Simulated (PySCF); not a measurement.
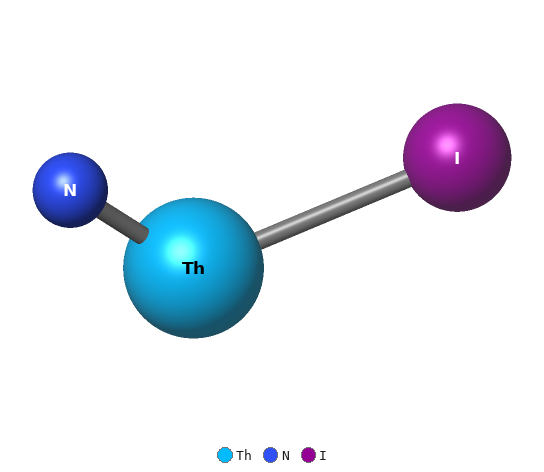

Charge 0, singlet. Computed geometry: B3LYP/RSC97/def2-SVP with core potentials optimisation. Level of theory: RKS-based B3LYP, Th Stuttgart RSC 1997 with ECP60, N def2-SVP, I def2-SVP with ECP28; scalar-relativistic core potentials; density fitting (PySCF 2.14.0).

Q: Estimate the ideal-gas entropy at 298 K (rigid rotor, harmonic).

A: 328.7 J/(mol K).

Q: Give the HOMO energy (Kohn–Sham orbital) at this level.

A: −5.72 eV.

Q: What is the dipole moment?

A: 6.88 D.

Q: Estimate the mean static polarisability.

A: 88.2 bohr³.

The search tried a few shapes and spins; others may lie lower.

Run time: the PySCF run behind this (3 atoms in its input) took 47 s on 4 threads (processor not recorded).
